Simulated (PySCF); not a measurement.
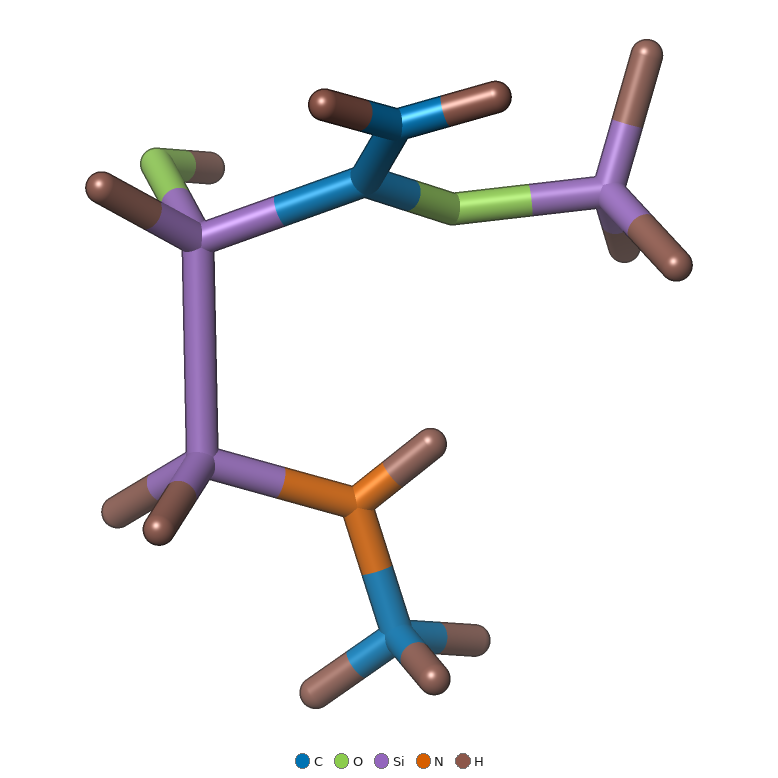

The computed structure is the end point of a GFN2-xTB optimisation. No frequency run is at hand to confirm it as a minimum. Method: PBE0/pcSseg-1, gas phase (PySCF 2.14.0).

What does the calculation give?

The species is C₃H₁₃NO₂Si₃ (`C=C(O[SiH3])[Si@@H](O)[SiH2]NC`).
- dipole moment: 2.73 D
- HOMO energy (Kohn–Sham orbital): −6.54 eV
- LUMO energy (Kohn–Sham orbital): −0.57 eV
- HOMO–LUMO gap: 5.97 eV

The geometry is semi-empirical. Around Si such bond lengths and angles can be off by a tenth of an ångström or more and by several degrees, and values that hang on the shape move with them.

Cost: the PBE0/pcSseg-1 NMR shielding run behind this (22 atoms in its input) needed 99 s on one thread of Arm Neoverse N1, with a peak memory of 1 GiB. The host was shared, so the time is rough.
